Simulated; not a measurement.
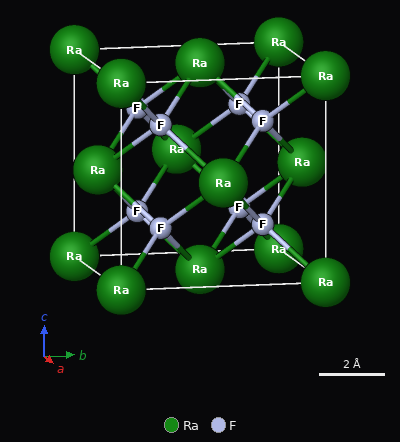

Fig. 1: The input geometry (ball-and-stick view of the cell 4 times as large as that of the calculation, set on its symmetry axes, seen slightly off an axis).

**Single-point calculation of RaF₂**

System: RaF₂ (3 atoms in the cell).
Method: DFT PBE, scalar-relativistic, plane waves, PAW, no spin polarisation.

Input file
```yaml
crystal:
  lattice:
    - [0.0, 3.266738605, 3.266738605]
    - [3.266738605, 0.0, 3.266738605]
    - [3.266738605, 3.266738605, 0.0]
  atoms:
    - { symbol: Ra, position: [0.0, 0.0, 0.0] }
    - { symbol: F, position: [0.25, 0.25, 0.25] }
    - { symbol: F, position: [0.75, 0.75, 0.75] }
basis:
  ecutwfc: 600
  ecutrho_ratio: 5
kpoints:
  mp_grid: { grid: [6, 6, 6] }
hamiltonian:
  xc: pbe
scf:
  occupations: { method: gaussian, width: 0.05 }
output:
  forces: true
  stress: true
  eigenvalues: true
```

Hardware: 4 threads of Arm Neoverse V2, 24 GiB of memory available, shared host.

Launch command:
```bash
dft run input.yaml --threads 4 --pin off --max-ram 8192MiB --backend cpu --events-out ev --progress --plain --runs-dir out
```

What the program printed
```
Engine: dft, aarch64-unknown-linux-gnu
Pseudopotentials: kind: paw
Pseudopotential: Ra, paw, valence charge 20, recommended cutoff 540 eV (normal), Ra.paw
Pseudopotential: F, paw, valence charge 7, recommended cutoff 420 eV (normal), F.paw
Functional definition: PBE
  parameter kappa = 0.804
  parameter beta = 0.06672455060314922
  exchange = pbe_x(kappa = kappa, mu = beta*pi^2/3)
  correlation = pbe_c(beta = beta)
Crystal: 3 atoms, lattice volume = 69.723 Å³
Basis set: ecut = 600 eV, 2277 PW (Γ), exchange–correlation on 90×90×90 points (8 copies of the dense FFT grid, shifted against one another)
Bands: 21, of which v1, the nominal top of the filled ones, is band 17 counted from 1 (16 counted from 0)
Symmetry: 48 space group operations
Space group: Fm-3m (ITA 225), of the structure as read, at distance tolerance 4.1e-5 Å
k-points: 16 of 216
Non-local potential: Ra, projectors of the file, l = 0: 3, l = 1: 3, l = 2: 3, l = 3: 3
Non-local potential: F, projectors of the file, l = 0: 2, l = 1: 2, l = 2: 1
PAW form: soft (Blöchl's): semilocal exchange-correlation on the pseudo side does not see the compensation charge
PAW one-centre angular grid: Ra, 590 points (default); XC on 64 Gauss nodes
PAW one-centre angular grid: F, 110 points (default); XC on 64 Gauss nodes
Initial density: superposition of atomic densities (chi_scale 0.1, normalization cell, long waves kept (reshape's long-wave potential 0.00 eV rms))
Initial wavefunctions: pseudopotential atomic-orbital guess
Functional: x = pbe(κ = 0.804, μ = 0.2195149727645171), c = pbe(β = 0.06672455060314922)
SCF iter   1: F=—  HF=-16988.664921 eV  |F-HF|=—  |Δ(HF+E_count)|=         —  Δρ=2.17e-1  dr2=3.15e1  ethr=3.10e-3  ⟨swp⟩=10.5  Hψ=2299  notcnv=0
preconditioner: auto → none  [insulator: Δε(μ)=2.125 eV  Ē_g=12.538 eV  σ=0.050 eV  W_gap=1.00  n_scr=14 (ndim 8)  ℏωp=20.9 eV  f_vac=0.040  D(μ)=0.00/eV (n_scr^D=0)  ε∞_Penn≈3.8]
SCF iter   2: F=—  HF=-16985.674255 eV  |F-HF|=—  |Δ(HF+E_count)|=    2.99e0  Δρ=1.87e-1  dr2=1.58e1  ethr=3.10e-3  ⟨swp⟩=5.6  Hψ=1108  notcnv=0
SCF iter   3: F=—  HF=-16980.781835 eV  |F-HF|=—  |Δ(HF+E_count)|=    4.89e0  Δρ=3.04e-2  dr2=6.01e-1  ethr=3.10e-3  ⟨swp⟩=4.7  Hψ=948  notcnv=0
SCF iter   4: F=—  HF=-16980.737315 eV  |F-HF|=—  |Δ(HF+E_count)|=   4.45e-2  Δρ=1.64e-2  dr2=1.31e-1  ethr=1.77e-3  ⟨swp⟩=2.8  Hψ=725  notcnv=0
SCF iter   5: F=—  HF=-16980.709595 eV  |F-HF|=—  |Δ(HF+E_count)|=   2.77e-2  Δρ=1.43e-3  dr2=1.22e-3  ethr=3.86e-4  ⟨swp⟩=3.2  Hψ=669  notcnv=0
SCF iter   6: F=—  HF=-16980.710330 eV  |F-HF|=—  |Δ(HF+E_count)|=   7.35e-4  Δρ=3.32e-4  dr2=4.22e-5  ethr=3.59e-6  ⟨swp⟩=2.0  Hψ=560  notcnv=0
SCF iter   7: F=—  HF=-16980.710370 eV  |F-HF|=—  |Δ(HF+E_count)|=   4.01e-5  Δρ=5.99e-5  dr2=2.19e-6  ethr=1.24e-7  ⟨swp⟩=2.0  Hψ=480  notcnv=0
SCF iter   8: F=—  HF=-16980.710370 eV  |F-HF|=—  |Δ(HF+E_count)|=   4.75e-8  Δρ=2.54e-5  dr2=4.58e-7  ethr=6.44e-9  ⟨swp⟩=2.8  Hψ=635  notcnv=0
SCF iter   9: F=-16980.710370 eV  HF=-16980.710370 eV  |F-HF|=2.00e-8  |Δ(HF+E_count)|=   9.93e-8  Δρ=5.50e-6  dr2=2.43e-8  ethr=2.94e-10  ⟨swp⟩=9.4  Hψ=2013  notcnv=0
SCF 1 converged in 9 iterations: F = -16980.710370 eV  dr2 = 2.43e-8
  greatest PAW one-centre occupation: 0.994 electrons in one spin orbital (limit 2), on the Ra atom at site 0 (counted from 0), in its partial waves of l = 2
```

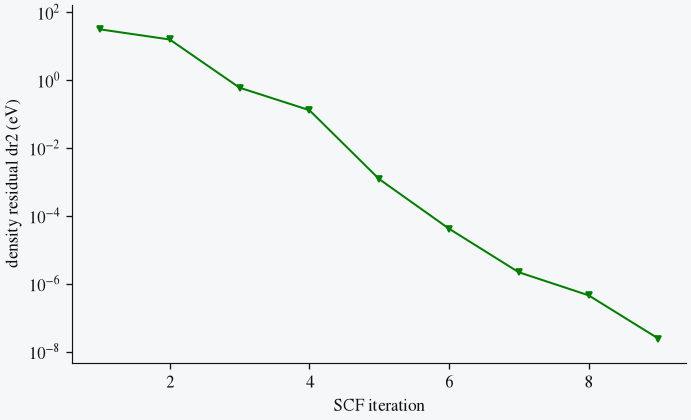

Fig. 2: Convergence of the self-consistent field: density residual dr2 against the SCF iteration. The residual falls at every step.

```
SCF converged after 9 iterations
Free energy (F): -16980.710370 eV
Harris-Foulkes:  -16980.710370 eV  (|F-HF|=2.00e-8)
Internal energy: -16980.710370 eV  (E = F + TS)
E sigma→0 (E₀):  -16980.710370 eV
Fermi energy:    6.859078 eV
--- Per-component energies (eV) ---
  E_band       = -627.330478
  E_kinetic    = 738.103112
  E_local      = -4224.417692  (includes V_loc(G=0)·N_el)
  E_nonlocal   = 631.955010
  E_hartree    = 1590.955835
  E_xc         = -759.665150
  E_vxc        = -401.384458  (∫ρ·V_xc dr)
  E_paw        = -11828.940423  (= ΣΔE_a)
  E_vpaw       = -553.493360  (= ΣTr[D̂ρ^β])
  E_aug_tail   = 0.000375  (compensation charges beyond the density's cutoff)
  E_ewald      = -3128.701438
  E_smearing   = -0.000000  (= −TS)
  E_closure    = -0.000000  (closes the sum)
  Σ components = -16980.710370   (vs F -16980.710370, Δ=0.00e0)
--- Forces (eV/Å), atoms counted from 1 ---
  atom   1  Ra    -0.00000000    -0.00000000    -0.00000000
  atom   2  F     -0.00000000    -0.00000000    -0.00000000
  atom   3  F      0.00000000     0.00000000    -0.00000000
  max |Σ_I F_I| component: 9.25e-18 eV/Å
--- Stress (GPa, compression-positive) ---
       -1.865701       0.000000       0.000000
        0.000000      -1.865701      -0.000000
        0.000000       0.000000      -1.865701
  P = ⅓ Tr σ = -1.8657 GPa (-18.657 kbar)
--- Band table (eV; the first three rows and the last of 16) ---
  k-point 0: bands = ["-55.0106", "-55.0106", "-55.0058", "-55.0058", "-55.0058", "-21.0844", "-14.9650", "-14.8853", "-2.6512", "-2.6512", "-2.6512", "2.7641", "2.7641", "2.7641", "3.8713", "3.8713", "3.8713", "9.7657", "13.4937", "13.4937", "15.3098"]
  k-point 1: bands = ["-55.0106", "-55.0106", "-55.0058", "-55.0058", "-55.0058", "-21.0683", "-14.9852", "-14.9007", "-2.7209", "-2.6933", "-2.6933", "2.8553", "2.8553", "2.9956", "3.6981", "3.8559", "3.8559", "10.3872", "13.4000", "13.4000", "14.9361"]
  k-point 2: bands = ["-55.0106", "-55.0106", "-55.0058", "-55.0057", "-55.0057", "-21.0356", "-15.0194", "-14.9386", "-2.8468", "-2.7738", "-2.7738", "3.0193", "3.0193", "3.3961", "3.4947", "3.8442", "3.8442", "11.6478", "13.2955", "13.2955", "13.9700"]
  k-point 15: bands = ["-55.0107", "-55.0106", "-55.0058", "-55.0057", "-55.0057", "-20.9970", "-15.0508", "-14.9905", "-3.0577", "-2.9355", "-2.7137", "2.7957", "3.6539", "3.6773", "3.6804", "3.7489", "3.7490", "11.3072", "13.3826", "14.1157", "14.5350"]
```

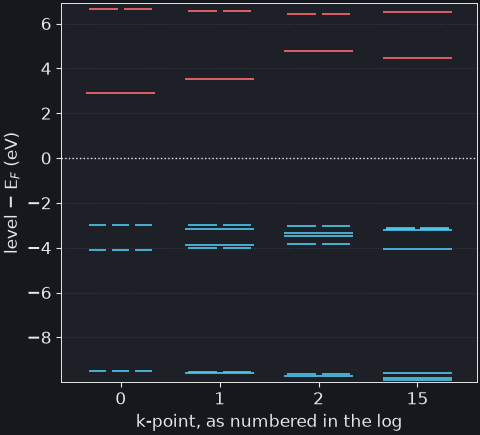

Fig. 3: Kohn–Sham levels near the Fermi level (dotted) at the few k-points that the log prints; levels within 0.02 eV of each other stand side by side. Among these points the highest filled and lowest empty levels are 5.89 eV apart; the gap on the full mesh, 5.81 eV, has an edge at a point that isn't printed.

Key numbers

| quantity | value |
| --- | --- |
| outcome | converged |
| space group (tolerance 0.01 Å) | Fm-3m (225) |
| electrons treated | 34 |
| free energy | −16980.7104 eV |
| Fermi energy | 6.859 eV |
| gap on the k-point mesh | 5.81 eV |
| pressure | −1.87 GPa |
| largest force (length of the vector) | under 0.001 eV/Å |
| wall time | 1.1 s (CPU time 3.6 s) |
| peak memory | 0.49 GiB |

Spin–orbit coupling is left out, which matters for Ra.
